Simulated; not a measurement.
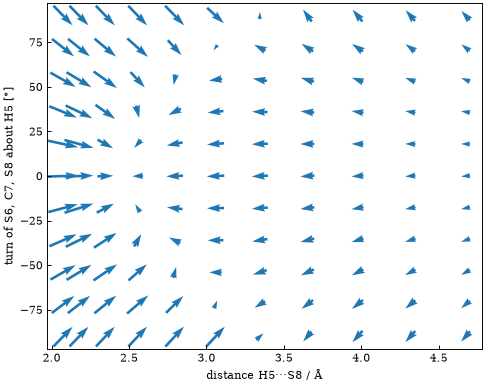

The pair H₄N···CS₂, charge +1. 
- The turn is about an axis along (−0.92, 0.40, 0.00) in the frame of the relaxed pair, normal to the line between the partners.
- Coordinates scanned: (1) distance H5···S8; (2) turn of S6, C7, S8 about H5.
- The scan uses an 11 × 11 grid.
- Points are written as (first, second).
- The calculation used RHF/def2-SVPD.

Drawn: arrows along the force (downhill), their lengths compressed.

The arrows alone are given. Where is the energy lowest?

Answer. The arrows converge at about (2.469 Å, 0°) (read from the interpolated surface).

The energy map of the same scan:

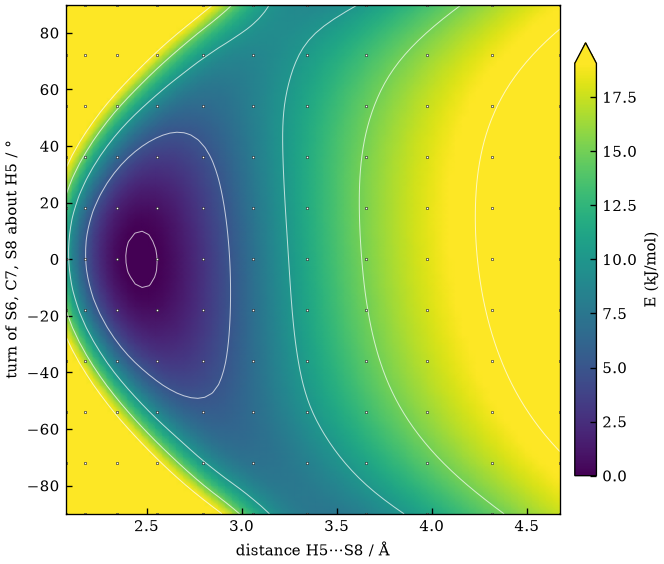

Energies are in kJ/mol, from the lowest grid point; between grid points the surface is interpolated.

Timing: the run behind this (8 atoms in its input) took 14 min of wall time on one thread of AMD EPYC (Zen 3). The host was shared with other jobs. The program was a development build.
